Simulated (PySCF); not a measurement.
**Run report: Hg²⁺, atomic calculation**

- system: Hg²⁺, configuration 1s2 2s2 2p6 3s2 3p6 3d10 4s2 4p6 4d10 4f14 5s2 5p6 5d9 6p1, multiplicity 3.
- method: unrestricted PBE, ANO-RCC-VTZP, spin-free X2C-1e, Gaussian nucleus (PySCF)

## The program's output (extracts)
```
damping factor = 0
level_shift factor = 0
DIIS = <class 'pyscf.scf.diis.CDIIS'>
diis_start_cycle = 1
diis_space = 10
diis_damp = 0
SCF conv_tol = 1e-09
SCF conv_tol_grad = None
number electrons alpha = 40  beta = 38
XC functionals = PBE
    J. P. Perdew, K. Burke, and M. Ernzerhof.,  Phys. Rev. Lett. 77, 3865 (1996)
    J. P. Perdew, K. Burke, and M. Ernzerhof.,  Phys. Rev. Lett. 78, 1396 (1997)
    J. P. Perdew, K. Burke, and M. Ernzerhof.,  Phys. Rev. Lett. 77, 3865 (1996)
    J. P. Perdew, K. Burke, and M. Ernzerhof.,  Phys. Rev. Lett. 78, 1396 (1997)
cycle= 1 E= -19623.583119654  delta_E= -0.0198  |g|= 0.221  |ddm|= 0.154
cycle= 2 E= -19623.5825574508  delta_E= 0.000562  |g|= 0.211  |ddm|= 0.0733
cycle= 3 E= -19623.5871940952  delta_E= -0.00464  |g|= 0.016  |ddm|= 0.0464
cycle= 4 E= -19623.5872451721  delta_E= -5.11e-05  |g|= 0.000593  |ddm|= 0.00627
cycle= 5 E= -19623.5872452835  delta_E= -1.11e-07  |g|= 6.13e-05  |ddm|= 0.000359
cycle= 6 E= -19623.5872452843  delta_E= -7.75e-10  |g|= 6.57e-06  |ddm|= 2.15e-05
converged SCF energy = -19623.5872452843  <S^2> = 2.0004564  2S+1 = 3.0003043
```

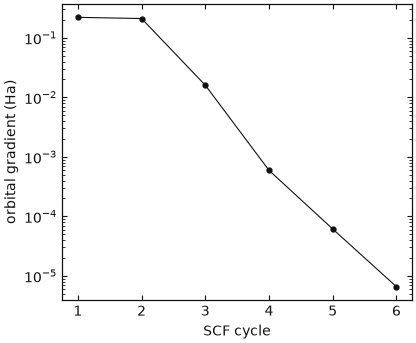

Fig. 1: Convergence: orbital gradient against the SCF cycle. The residual falls almost steadily, with no more than small rises or pauses. It goes from 0.22 to 6.6×10⁻⁶ in 6 steps.

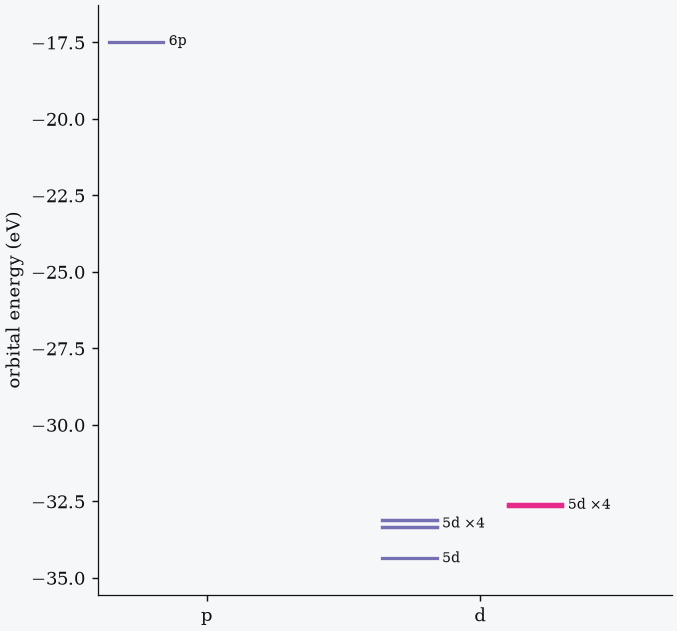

Fig. 2: Orbital energies of the mean field, from the top down to −34.4 eV, by angular momentum, α spin at the left of each column and β at the right; ×n counts the orbitals under one label. Empty levels that the record names by l alone aren't drawn. The highest filled orbital is 6p α at −17.5 eV, the lowest empty one d β at −32.0 eV.

## Input
```python
from pyscf import gto, scf, dft, mp, cc
import basis_set_exchange as bse
mol = gto.M(atom="Hg 0 0 0", charge=2, spin=2, symmetry="D2h",
            basis=gto.basis.parse(bse.get_basis("ANO-RCC-VTZP", elements=["Hg"], fmt="nwchem")),
            nucmod="G")
mf = dft.UKS(mol, xc="PBE").sfx2c1e()
mf.irrep_nelec = {'Ag': (11, 10), 'B1g': (3, 3), 'B2g': (3, 3), 'B3g': (3, 3), 'Au': (1, 1), 'B1u': (7, 6), 'B2u': (6, 6), 'B3u': (6, 6)}
mf.kernel()
```

The script is an equivalent of what the driver set up; the driver started from orbitals of its own, so the log can be shorter than this script's would be, and it computed the properties (radii, ⟨L²⟩, response) afterwards. It held the occupations shell by shell, which the script's counts by irreducible representation don't always enforce.

## Summary

```tsv
quantity	value
outcome	converged
total energy	−19623.5872 hartree
⟨S²⟩	2.000
⟨L²⟩	8.01
SCF iterations	6
hardware	1 CPU thread, shared host
CPU time	2.2 s (integrals apart)
```

## Notes

The driver held the occupations shell by shell, and empty s levels lie below the filled 6p. This is not the ground configuration of the species. ⟨L²⟩ departs from that of the intended term, so the determinant mixes terms.
